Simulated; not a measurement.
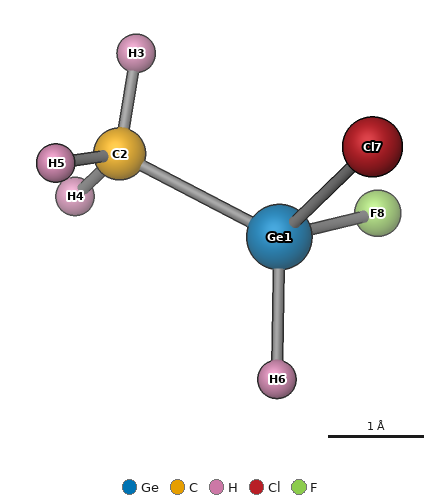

The input geometry (ball-and-stick view, seen at a tilt; atoms are numbered from 1 in the order of the input). Sticks mark near contacts. Bond lengths as drawn: Cl–Ge 2.16 Å, C–Ge 1.93 Å, C–H 1.09 Å, F–Ge 1.72 Å and Ge–H 1.52 Å.

Molecular dynamics, with input and output: CH4ClFGe (part 1 of 3)

CH4ClFGe, computed with RHF/def2-SVP.

It belongs to a series of runs on one base structure; here: dynamics from the start. Figures and captions count atoms from 1; the log counts them from 0 in places.

## The input
```yaml
crystal:
  periodic: [false, false, false]
  atoms:
    - { symbol: Ge, position_ang: [0.065846, 0.043251, 0.037073] }
    - { symbol: C, position_ang: [-0.003916, 0.009211, 1.966578] }
    - { symbol: H, position_ang: [-1.039563, -0.083061, 2.293241] }
    - { symbol: H, position_ang: [0.563911, -0.841638, 2.345107] }
    - { symbol: H, position_ang: [0.415346, 0.927633, 2.378139] }
    - { symbol: H, position_ang: [1.43508, 0.122402, -0.617935] }
    - { symbol: Cl, position_ang: [-1.139063, 1.662059, -0.719528] }
    - { symbol: F, position_ang: [-0.67294, -1.399258, -0.546075] }
basis:
  gaussian: { orbitals: def2-SVP }
hamiltonian:
  xc: hf
md:
  timestep: 0.5
  n_steps: 100
  ensemble: nvt_nose_hoover
  temperature: 300.0
  initial_velocities: maxwell_boltzmann
  seed: 717382
  temperature_schedule:
    - { n_steps: 25, end_temperature: 300.0 }
    - { n_steps: 75, end_temperature: 75.0 }
```

Hardware: 1 thread of Arm Neoverse V2, 24 GiB of memory available, shared host.

Launched with:
```bash
dft run input.yaml --threads 1 --pin off --max-ram 2048MiB --backend cpu --events-out ev --progress --plain --runs-dir out
```

## What the program printed
```
Engine: dft, aarch64-unknown-linux-gnu
Functional definition: HF
  exchange = exact_x
  correlation = 0
1024 factors; integrals over basis functions are off by at most 5.2e-4 eV
mean field evaluation 1: about -72762.8239 eV, gradient 3.3e1 eV
mean field evaluation 2: about -72762.8617 eV, gradient 3.3e1 eV
mean field evaluation 4: about -72765.3171 eV, gradient 2.8e0 eV
mean field evaluation 8: about -72765.3468 eV, gradient 1.2e-4 eV
mean field -72765.34679106 eV, -2674.0771724478 hartree, gradient 1.7e-5 eV, S^2 0.000000; 0 other end points of the search recorded, 0 dependent functions left out
the calculation of the forces begins
reference -72765.34679106 eV, -2674.0771724478 hartree; 34, 34 occupied and 64, 64 virtual orbitals, 1024 factors
md step     0: t =     0.00 fs  T =   300.0 K (target 300.0 K)  F+E_penalty+E_count = -72765.34679106 eV  E_kin = 0.232668 eV  conserved = -72765.11412306 eV  (34 SCF iters)
these checks for a lower state are left out or cut short: starts, cluster_reference, orbital_swaps, neighbouring_geometries, increment
1024 factors; integrals over basis functions are off by at most 5.2e-4 eV
mean field evaluation 16: about -72765.3381 eV, gradient 3.1e-3 eV
mean field -72765.33809928 eV, -2674.0768530308 hartree, gradient 3.5e-5 eV, S^2 0.000000; 0 other end points of the search recorded, 0 dependent functions left out
the calculation of the forces begins
reference -72765.33809928 eV, -2674.0768530308 hartree; 34, 34 occupied and 64, 64 virtual orbitals, 1024 factors
md step     1: t =     0.50 fs  T =   288.9 K (target 300.0 K)  F+E_penalty+E_count = -72765.33809928 eV  E_kin = 0.224087 eV  conserved = -72765.11401240 eV  (35 SCF iters)
[... from here on the SCF iterations and repeated set-up lines of each step are left out, up to the last step ...]
md step     2: t =     1.00 fs  T =   258.9 K (target 300.0 K)  F+E_penalty+E_count = -72765.31433177 eV  E_kin = 0.200775 eV  conserved = -72765.11355716 eV  (35 SCF iters)
md step     3: t =     1.50 fs  T =   219.1 K (target 300.0 K)  F+E_penalty+E_count = -72765.28280825 eV  E_kin = 0.169906 eV  conserved = -72765.11290422 eV  (35 SCF iters)
md step     4: t =     2.00 fs  T =   182.4 K (target 300.0 K)  F+E_penalty+E_count = -72765.25376011 eV  E_kin = 0.141438 eV  conserved = -72765.11232744 eV  (27 SCF iters)
md step     5: t =     2.50 fs  T =   160.0 K (target 300.0 K)  F+E_penalty+E_count = -72765.23613299 eV  E_kin = 0.124052 eV  conserved = -72765.11209247 eV  (27 SCF iters)
md step     6: t =     3.00 fs  T =   156.4 K (target 300.0 K)  F+E_penalty+E_count = -72765.23357566 eV  E_kin = 0.121298 eV  conserved = -72765.11229748 eV  (27 SCF iters)
md step     7: t =     3.50 fs  T =   167.9 K (target 300.0 K)  F+E_penalty+E_count = -72765.24295974 eV  E_kin = 0.130178 eV  conserved = -72765.11281196 eV  (27 SCF iters)
md step     8: t =     4.00 fs  T =   184.4 K (target 300.0 K)  F+E_penalty+E_count = -72765.25631484 eV  E_kin = 0.142992 eV  conserved = -72765.11336812 eV  (35 SCF iters)
md step     9: t =     4.50 fs  T =   195.0 K (target 300.0 K)  F+E_penalty+E_count = -72765.26487360 eV  E_kin = 0.151218 eV  conserved = -72765.11372090 eV  (35 SCF iters)
md step    10: t =     5.00 fs  T =   192.4 K (target 300.0 K)  F+E_penalty+E_count = -72765.26286454 eV  E_kin = 0.149193 eV  conserved = -72765.11375818 eV  (35 SCF iters)
md step    11: t =     5.50 fs  T =   175.3 K (target 300.0 K)  F+E_penalty+E_count = -72765.24935600 eV  E_kin = 0.135956 eV  conserved = -72765.11351116 eV  (35 SCF iters)
md step    12: t =     6.00 fs  T =   148.2 K (target 300.0 K)  F+E_penalty+E_count = -72765.22789854 eV  E_kin = 0.114932 eV  conserved = -72765.11310049 eV  (35 SCF iters)
md step    13: t =     6.50 fs  T =   118.9 K (target 300.0 K)  F+E_penalty+E_count = -72765.20473127 eV  E_kin = 0.092219 eV  conserved = -72765.11266856 eV  (27 SCF iters)
md step    14: t =     7.00 fs  T =    95.9 K (target 300.0 K)  F+E_penalty+E_count = -72765.18655453 eV  E_kin = 0.074395 eV  conserved = -72765.11233635 eV  (27 SCF iters)
md step    15: t =     7.50 fs  T =    85.9 K (target 300.0 K)  F+E_penalty+E_count = -72765.17858127 eV  E_kin = 0.066593 eV  conserved = -72765.11218420 eV  (26 SCF iters)
md step    16: t =     8.00 fs  T =    91.8 K (target 300.0 K)  F+E_penalty+E_count = -72765.18321371 eV  E_kin = 0.071184 eV  conserved = -72765.11224747 eV  (27 SCF iters)
md step    17: t =     8.50 fs  T =   112.4 K (target 300.0 K)  F+E_penalty+E_count = -72765.19944920 eV  E_kin = 0.087177 eV  conserved = -72765.11251730 eV  (27 SCF iters)
md step    18: t =     9.00 fs  T =   142.3 K (target 300.0 K)  F+E_penalty+E_count = -72765.22302768 eV  E_kin = 0.110371 eV  conserved = -72765.11293924 eV  (27 SCF iters)
md step    19: t =     9.50 fs  T =   173.1 K (target 300.0 K)  F+E_penalty+E_count = -72765.24733098 eV  E_kin = 0.134249 eV  conserved = -72765.11341338 eV  (26 SCF iters)
md step    20: t =    10.00 fs  T =   195.5 K (target 300.0 K)  F+E_penalty+E_count = -72765.26500910 eV  E_kin = 0.151599 eV  conserved = -72765.11380270 eV  (35 SCF iters)
md step    21: t =    10.50 fs  T =   202.0 K (target 300.0 K)  F+E_penalty+E_count = -72765.27015744 eV  E_kin = 0.156656 eV  conserved = -72765.11396241 eV  (35 SCF iters)
md step    22: t =    11.00 fs  T =   189.9 K (target 300.0 K)  F+E_penalty+E_count = -72765.26054590 eV  E_kin = 0.147280 eV  conserved = -72765.11379664 eV  (35 SCF iters)
md step    23: t =    11.50 fs  T =   162.8 K (target 300.0 K)  F+E_penalty+E_count = -72765.23901551 eV  E_kin = 0.126286 eV  conserved = -72765.11332619 eV  (35 SCF iters)
md step    24: t =    12.00 fs  T =   130.2 K (target 300.0 K)  F+E_penalty+E_count = -72765.21304509 eV  E_kin = 0.100978 eV  conserved = -72765.11272107 eV  (27 SCF iters)
md step    25: t =    12.50 fs  T =   103.8 K (target 300.0 K)  F+E_penalty+E_count = -72765.19207085 eV  E_kin = 0.080526 eV  conserved = -72765.11224637 eV  (27 SCF iters)
md step    26: t =    13.00 fs  T =    92.9 K (target 298.5 K)  F+E_penalty+E_count = -72765.18343773 eV  E_kin = 0.072059 eV  conserved = -72765.11212395 eV  (25 SCF iters)
md step    27: t =    13.50 fs  T =    99.9 K (target 295.5 K)  F+E_penalty+E_count = -72765.18905336 eV  E_kin = 0.077445 eV  conserved = -72765.11239762 eV  (27 SCF iters)
md step    28: t =    14.00 fs  T =   119.5 K (target 292.5 K)  F+E_penalty+E_count = -72765.20471357 eV  E_kin = 0.092647 eV  conserved = -72765.11291036 eV  (36 SCF iters)
md step    29: t =    14.50 fs  T =   141.8 K (target 289.5 K)  F+E_penalty+E_count = -72765.22244278 eV  E_kin = 0.109944 eV  conserved = -72765.11340920 eV  (35 SCF iters)
md step    30: t =    15.00 fs  T =   156.8 K (target 286.5 K)  F+E_penalty+E_count = -72765.23433328 eV  E_kin = 0.121636 eV  conserved = -72765.11368749 eV  (35 SCF iters)
md step    31: t =    15.50 fs  T =   158.8 K (target 283.5 K)  F+E_penalty+E_count = -72765.23576751 eV  E_kin = 0.123177 eV  conserved = -72765.11366756 eV  (36 SCF iters)
md step    32: t =    16.00 fs  T =   147.6 K (target 280.5 K)  F+E_penalty+E_count = -72765.22673082 eV  E_kin = 0.114498 eV  conserved = -72765.11339676 eV  (35 SCF iters)
md step    33: t =    16.50 fs  T =   128.2 K (target 277.5 K)  F+E_penalty+E_count = -72765.21119008 eV  E_kin = 0.099442 eV  conserved = -72765.11299366 eV  (36 SCF iters)
md step    34: t =    17.00 fs  T =   108.3 K (target 274.5 K)  F+E_penalty+E_count = -72765.19530213 eV  E_kin = 0.084028 eV  conserved = -72765.11259117 eV  (28 SCF iters)
md step    35: t =    17.50 fs  T =    95.9 K (target 271.5 K)  F+E_penalty+E_count = -72765.18532646 eV  E_kin = 0.074409 eV  conserved = -72765.11229928 eV  (27 SCF iters)
md step    36: t =    18.00 fs  T =    96.8 K (target 268.5 K)  F+E_penalty+E_count = -72765.18584942 eV  E_kin = 0.075106 eV  conserved = -72765.11218918 eV  (27 SCF iters)
md step    37: t =    18.50 fs  T =   113.3 K (target 265.5 K)  F+E_penalty+E_count = -72765.19861126 eV  E_kin = 0.087839 eV  conserved = -72765.11228985 eV  (26 SCF iters)
md step    38: t =    19.00 fs  T =   143.2 K (target 262.5 K)  F+E_penalty+E_count = -72765.22202746 eV  E_kin = 0.111050 eV  conserved = -72765.11258544 eV  (28 SCF iters)
md step    39: t =    19.50 fs  T =   180.7 K (target 259.5 K)  F+E_penalty+E_count = -72765.25143733 eV  E_kin = 0.140145 eV  conserved = -72765.11301689 eV  (27 SCF iters)
md step    40: t =    20.00 fs  T =   217.2 K (target 256.5 K)  F+E_penalty+E_count = -72765.28008244 eV  E_kin = 0.168473 eV  conserved = -72765.11348066 eV  (36 SCF iters)
md step    41: t =    20.50 fs  T =   243.7 K (target 253.5 K)  F+E_penalty+E_count = -72765.30078271 eV  E_kin = 0.188984 eV  conserved = -72765.11384140 eV  (35 SCF iters)
md step    42: t =    21.00 fs  T =   253.2 K (target 250.5 K)  F+E_penalty+E_count = -72765.30808146 eV  E_kin = 0.196346 eV  conserved = -72765.11396349 eV  (34 SCF iters)
md step    43: t =    21.50 fs  T =   243.6 K (target 247.5 K)  F+E_penalty+E_count = -72765.30031456 eV  E_kin = 0.188957 eV  conserved = -72765.11377049 eV  (35 SCF iters)
md step    44: t =    22.00 fs  T =   219.2 K (target 244.5 K)  F+E_penalty+E_count = -72765.28070906 eV  E_kin = 0.169990 eV  conserved = -72765.11330468 eV  (36 SCF iters)
md step    45: t =    22.50 fs  T =   189.1 K (target 241.5 K)  F+E_penalty+E_count = -72765.25663245 eV  E_kin = 0.146626 eV  conserved = -72765.11274536 eV  (35 SCF iters)
md step    46: t =    23.00 fs  T =   164.2 K (target 238.5 K)  F+E_penalty+E_count = -72765.23679348 eV  E_kin = 0.127325 eV  conserved = -72765.11234154 eV  (28 SCF iters)
md step    47: t =    23.50 fs  T =   152.4 K (target 235.5 K)  F+E_penalty+E_count = -72765.22744835 eV  E_kin = 0.118165 eV  conserved = -72765.11227880 eV  (25 SCF iters)
md step    48: t =    24.00 fs  T =   154.9 K (target 232.5 K)  F+E_penalty+E_count = -72765.22959683 eV  E_kin = 0.120145 eV  conserved = -72765.11256835 eV  (27 SCF iters)
md step    49: t =    24.50 fs  T =   166.3 K (target 229.5 K)  F+E_penalty+E_count = -72765.23879462 eV  E_kin = 0.128994 eV  conserved = -72765.11304588 eV  (35 SCF iters)
md step    50: t =    25.00 fs  T =   177.3 K (target 226.5 K)  F+E_penalty+E_count = -72765.24761150 eV  E_kin = 0.137519 eV  conserved = -72765.11347658 eV  (35 SCF iters)
md step    51: t =    25.50 fs  T =   179.3 K (target 223.5 K)  F+E_penalty+E_count = -72765.24920313 eV  E_kin = 0.139052 eV  conserved = -72765.11368218 eV  (34 SCF iters)
md step    52: t =    26.00 fs  T =   167.8 K (target 220.5 K)  F+E_penalty+E_count = -72765.24010789 eV  E_kin = 0.130176 eV  conserved = -72765.11360652 eV  (35 SCF iters)
md step    53: t =    26.50 fs  T =   144.1 K (target 217.5 K)  F+E_penalty+E_count = -72765.22122079 eV  E_kin = 0.111721 eV  conserved = -72765.11330579 eV  (35 SCF iters)
md step    54: t =    27.00 fs  T =   113.5 K (target 214.5 K)  F+E_penalty+E_count = -72765.19701894 eV  E_kin = 0.088038 eV  conserved = -72765.11289750 eV  (35 SCF iters)
md step    55: t =    27.50 fs  T =    84.2 K (target 211.5 K)  F+E_penalty+E_count = -72765.17377440 eV  E_kin = 0.065268 eV  conserved = -72765.11250828 eV  (28 SCF iters)
md step    56: t =    28.00 fs  T =    63.7 K (target 208.5 K)  F+E_penalty+E_count = -72765.15755830 eV  E_kin = 0.049386 eV  conserved = -72765.11224051 eV  (27 SCF iters)
md step    57: t =    28.50 fs  T =    57.4 K (target 205.5 K)  F+E_penalty+E_count = -72765.15258519 eV  E_kin = 0.044552 eV  conserved = -72765.11215794 eV  (26 SCF iters)
md step    58: t =    29.00 fs  T =    67.1 K (target 202.5 K)  F+E_penalty+E_count = -72765.16016166 eV  E_kin = 0.052064 eV  conserved = -72765.11228213 eV  (26 SCF iters)
md step    59: t =    29.50 fs  T =    90.3 K (target 199.5 K)  F+E_penalty+E_count = -72765.17832850 eV  E_kin = 0.069999 eV  conserved = -72765.11259083 eV  (27 SCF iters)
md step    60: t =    30.00 fs  T =   120.7 K (target 196.5 K)  F+E_penalty+E_count = -72765.20222763 eV  E_kin = 0.093578 eV  conserved = -72765.11301707 eV  (26 SCF iters)
md step    61: t =    30.50 fs  T =   149.9 K (target 193.5 K)  F+E_penalty+E_count = -72765.22520063 eV  E_kin = 0.116255 eV  conserved = -72765.11345132 eV  (26 SCF iters)
md step    62: t =    31.00 fs  T =   169.5 K (target 190.5 K)  F+E_penalty+E_count = -72765.24055034 eV  E_kin = 0.131463 eV  conserved = -72765.11375742 eV  (34 SCF iters)
md step    63: t =    31.50 fs  T =   173.7 K (target 187.5 K)  F+E_penalty+E_count = -72765.24367940 eV  E_kin = 0.134716 eV  conserved = -72765.11381090 eV  (35 SCF iters)
md step    64: t =    32.00 fs  T =   161.7 K (target 184.5 K)  F+E_penalty+E_count = -72765.23397980 eV  E_kin = 0.125443 eV  conserved = -72765.11355842 eV  (34 SCF iters)
md step    65: t =    32.50 fs  T =   138.8 K (target 181.5 K)  F+E_penalty+E_count = -72765.21556509 eV  E_kin = 0.107672 eV  conserved = -72765.11307238 eV  (34 SCF iters)
md step    66: t =    33.00 fs  T =   114.5 K (target 178.5 K)  F+E_penalty+E_count = -72765.19607419 eV  E_kin = 0.088838 eV  conserved = -72765.11254982 eV  (27 SCF iters)
md step    67: t =    33.50 fs  T =    99.0 K (target 175.5 K)  F+E_penalty+E_count = -72765.18361451 eV  E_kin = 0.076812 eV  conserved = -72765.11223014 eV  (26 SCF iters)
md step    68: t =    34.00 fs  T =    98.5 K (target 172.5 K)  F+E_penalty+E_count = -72765.18312674 eV  E_kin = 0.076400 eV  conserved = -72765.11226204 eV  (26 SCF iters)
md step    69: t =    34.50 fs  T =   112.4 K (target 169.5 K)  F+E_penalty+E_count = -72765.19413409 eV  E_kin = 0.087171 eV  conserved = -72765.11261565 eV  (35 SCF iters)
md step    70: t =    35.00 fs  T =   133.9 K (target 166.5 K)  F+E_penalty+E_count = -72765.21117110 eV  E_kin = 0.103855 eV  conserved = -72765.11310668 eV  (34 SCF iters)
md step    71: t =    35.50 fs  T =   153.4 K (target 163.5 K)  F+E_penalty+E_count = -72765.22655285 eV  E_kin = 0.118996 eV  conserved = -72765.11350923 eV  (34 SCF iters)
md step    72: t =    36.00 fs  T =   162.8 K (target 160.5 K)  F+E_penalty+E_count = -72765.23383410 eV  E_kin = 0.126297 eV  conserved = -72765.11366937 eV  (34 SCF iters)
md step    73: t =    36.50 fs  T =   158.6 K (target 157.5 K)  F+E_penalty+E_count = -72765.23024097 eV  E_kin = 0.123001 eV  conserved = -72765.11355503 eV  (35 SCF iters)
md step    74: t =    37.00 fs  T =   142.5 K (target 154.5 K)  F+E_penalty+E_count = -72765.21727336 eV  E_kin = 0.110524 eV  conserved = -72765.11323595 eV  (34 SCF iters)
md step    75: t =    37.50 fs  T =   120.6 K (target 151.5 K)  F+E_penalty+E_count = -72765.19970937 eV  E_kin = 0.093514 eV  conserved = -72765.11283204 eV  (34 SCF iters)
md step    76: t =    38.00 fs  T =   100.7 K (target 148.5 K)  F+E_penalty+E_count = -72765.18376634 eV  E_kin = 0.078065 eV  conserved = -72765.11246545 eV  (27 SCF iters)
md step    77: t =    38.50 fs  T =    90.0 K (target 145.5 K)  F+E_penalty+E_count = -72765.17516698 eV  E_kin = 0.069811 eV  conserved = -72765.11223129 eV  (26 SCF iters)
md step    78: t =    39.00 fs  T =    93.3 K (target 142.5 K)  F+E_penalty+E_count = -72765.17759595 eV  E_kin = 0.072394 eV  conserved = -72765.11218579 eV  (26 SCF iters)
md step    79: t =    39.50 fs  T =   111.6 K (target 139.5 K)  F+E_penalty+E_count = -72765.19177150 eV  E_kin = 0.086535 eV  conserved = -72765.11234315 eV  (27 SCF iters)
md step    80: t =    40.00 fs  T =   141.6 K (target 136.5 K)  F+E_penalty+E_count = -72765.21520788 eV  E_kin = 0.109793 eV  conserved = -72765.11267424 eV  (27 SCF iters)
md step    81: t =    40.50 fs  T =   176.7 K (target 133.5 K)  F+E_penalty+E_count = -72765.24269563 eV  E_kin = 0.137041 eV  conserved = -72765.11310584 eV  (27 SCF iters)
md step    82: t =    41.00 fs  T =   208.4 K (target 130.5 K)  F+E_penalty+E_count = -72765.26749780 eV  E_kin = 0.161654 eV  conserved = -72765.11352490 eV  (34 SCF iters)
md step    83: t =    41.50 fs  T =   228.6 K (target 127.5 K)  F+E_penalty+E_count = -72765.28316210 eV  E_kin = 0.177302 eV  conserved = -72765.11379754 eV  (34 SCF iters)
md step    84: t =    42.00 fs  T =   232.1 K (target 124.5 K)  F+E_penalty+E_count = -72765.28561541 eV  E_kin = 0.180006 eV  conserved = -72765.11381028 eV  (35 SCF iters)
md step    85: t =    42.50 fs  T =   218.9 K (target 121.5 K)  F+E_penalty+E_count = -72765.27487654 eV  E_kin = 0.169800 eV  conserved = -72765.11352850 eV  (35 SCF iters)
md step    86: t =    43.00 fs  T =   194.9 K (target 118.5 K)  F+E_penalty+E_count = -72765.25550542 eV  E_kin = 0.151141 eV  conserved = -72765.11304115 eV  (34 SCF iters)
md step    87: t =    43.50 fs  T =   169.5 K (target 115.5 K)  F+E_penalty+E_count = -72765.23515293 eV  E_kin = 0.131473 eV  conserved = -72765.11255017 eV  (27 SCF iters)
md step    88: t =    44.00 fs  T =   152.4 K (target 112.5 K)  F+E_penalty+E_count = -72765.22144731 eV  E_kin = 0.118206 eV  conserved = -72765.11227928 eV  (28 SCF iters)
md step    89: t =    44.50 fs  T =   148.8 K (target 109.5 K)  F+E_penalty+E_count = -72765.21859031 eV  E_kin = 0.115432 eV  conserved = -72765.11235108 eV  (26 SCF iters)
md step    90: t =    45.00 fs  T =   157.5 K (target 106.5 K)  F+E_penalty+E_count = -72765.22549799 eV  E_kin = 0.122131 eV  conserved = -72765.11271508 eV  (26 SCF iters)
md step    91: t =    45.50 fs  T =   171.3 K (target 103.5 K)  F+E_penalty+E_count = -72765.23654370 eV  E_kin = 0.132873 eV  conserved = -72765.11318308 eV  (35 SCF iters)
md step    92: t =    46.00 fs  T =   181.2 K (target 100.5 K)  F+E_penalty+E_count = -72765.24439677 eV  E_kin = 0.140541 eV  conserved = -72765.11354026 eV  (35 SCF iters)
md step    93: t =    46.50 fs  T =   179.9 K (target 97.5 K)  F+E_penalty+E_count = -72765.24332160 eV  E_kin = 0.139526 eV  conserved = -72765.11365015 eV  (35 SCF iters)
md step    94: t =    47.00 fs  T =   164.9 K (target 94.5 K)  F+E_penalty+E_count = -72765.23134936 eV  E_kin = 0.127867 eV  conserved = -72765.11349458 eV  (35 SCF iters)
md step    95: t =    47.50 fs  T =   138.8 K (target 91.5 K)  F+E_penalty+E_count = -72765.21065551 eV  E_kin = 0.107651 eV  conserved = -72765.11315117 eV  (35 SCF iters)
md step    96: t =    48.00 fs  T =   108.2 K (target 88.5 K)  F+E_penalty+E_count = -72765.18643314 eV  E_kin = 0.083946 eV  conserved = -72765.11274146 eV  (35 SCF iters)
md step    97: t =    48.50 fs  T =    81.2 K (target 85.5 K)  F+E_penalty+E_count = -72765.16502016 eV  E_kin = 0.062971 eV  conserved = -72765.11238463 eV  (26 SCF iters)
md step    98: t =    49.00 fs  T =    64.8 K (target 82.5 K)  F+E_penalty+E_count = -72765.15200095 eV  E_kin = 0.050228 eV  conserved = -72765.11217107 eV  (26 SCF iters)
md step    99: t =    49.50 fs  T =    63.2 K (target 79.5 K)  F+E_penalty+E_count = -72765.15073720 eV  E_kin = 0.049039 eV  conserved = -72765.11215198 eV  (26 SCF iters)
these checks for a lower state are left out or cut short: starts, cluster_reference, orbital_swaps, neighbouring_geometries, increment
1024 factors; integrals over basis functions are off by at most 5.5e-4 eV
mean field -72765.16153250 eV, -2674.0703643213 hartree, gradient 2.3e-5 eV, S^2 0.000000; 0 other end points of the search recorded, 0 dependent functions left out
the calculation of the forces begins
reference -72765.16153250 eV, -2674.0703643213 hartree; 34, 34 occupied and 64, 64 virtual orbitals, 1024 factors
1024 factors; integrals over basis functions are off by at most 5.5e-4 eV
mean field -72765.16153250 eV, -2674.0703643213 hartree, gradient 2.3e-5 eV, S^2 0.000000; 1 other end points of the search recorded, 0 dependent functions left out
the calculation of the forces begins
reference -72765.16153250 eV, -2674.0703643213 hartree; 34, 34 occupied and 64, 64 virtual orbitals, 1024 factors
md step   100: t =    50.00 fs  T =    77.0 K (target 76.5 K)  F+E_penalty+E_count = -72765.16153250 eV  E_kin = 0.059714 eV  conserved = -72765.11233439 eV  (35 SCF iters)
```

The run behind this (8 atoms in its input) needed 2.9 min of wall time on one thread of Arm Neoverse V2. The machine was shared, so the time is rough. The program was a development build.
